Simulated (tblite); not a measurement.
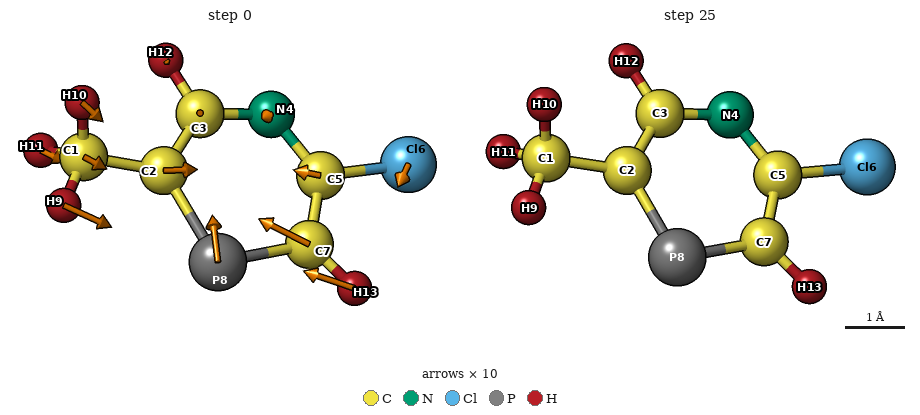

The structure of C$_{5}$H$_{5}$ClNP before (left) and after (right) a relaxation, at one scale. The orange arrows give the displacements, 10 times their true length.

Style: ball-and-stick. Shown at a tilt.

Method: GFN2-xTB geometry optimisation, gas phase (tblite). 

**Describe what moved and what it gained.**

Over 25 geometry steps the energy falls by 9.18 kcal/mol. C7 moves most after the best rigid fit: 0.10 Å. By element the largest moves are C 0.10 Å, H 0.10 Å, P 0.09 Å, Cl 0.05 Å, N 0.03 Å. Near-neighbour distances that change, for instance: C2–P8 1.853 → 1.749 Å, C7–P8 1.835 → 1.733 Å, N4–C5 1.347 → 1.313 Å, C2–C3 1.415 → 1.384 Å. Among the angles between lasting bonds that change: C2–C3–N4 130.3° → 127.4°, C3–C2–P8 119.5° → 122.1°.

Time and hardware: the GFN2-xTB geometry optimisation behind this (13 atoms in its input) took 0.28 s (wall time) on one thread of Arm Neoverse N1, with a peak memory of 0.18 GiB. The host was shared with other jobs, which can slow a run.
